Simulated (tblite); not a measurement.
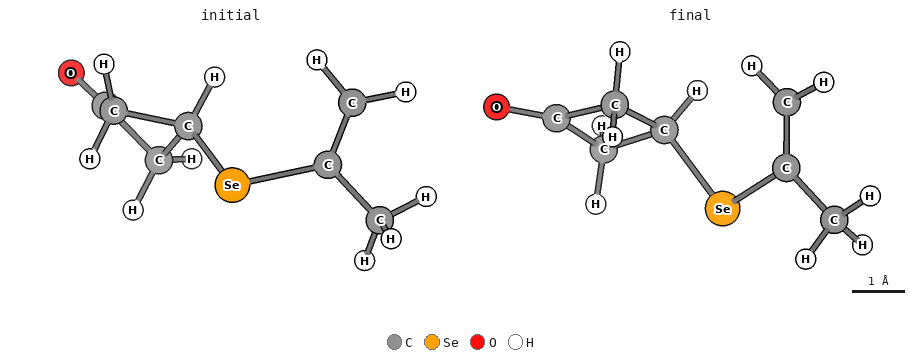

The structure of C₇H₁₀OSe before (left) and after (right) a relaxation, at one scale.

Style: ball-and-stick. Shown at a tilt.

Theory: GFN2-xTB geometry optimisation, gas phase (tblite). 

Q: What changed between the two?

A: The O atom moves most after the best rigid fit: 1.75 Å. By element the largest moves are O 1.75 Å, Se 1.60 Å, H 1.55 Å, C 0.82 Å. Among the contacts that change: C–Se 1.911 → 1.974 Å, C–H 1.128 → 1.090 Å, C–C 1.493 → 1.514 Å, C–H 1.095 → 1.075 Å. Bond angles that change, for instance: Se–C–H 117.7° → 107.6°, C–C–Se 120.4° → 111.7°, C–Se–C 110.5° → 102.0°. Among other motions, torsion angles change about C–Se by about 75°, C–Se by about 55°, C–C by about 30°. Over 210 geometry steps the energy falls by 22.0 kcal/mol.

Timing: the GFN2-xTB geometry optimisation behind this (19 atoms in its input) needed 6 s (wall time) on one thread of Intel Xeon at 2.5 GHz, with a peak memory of 0.18 GiB. The host was shared with other jobs.
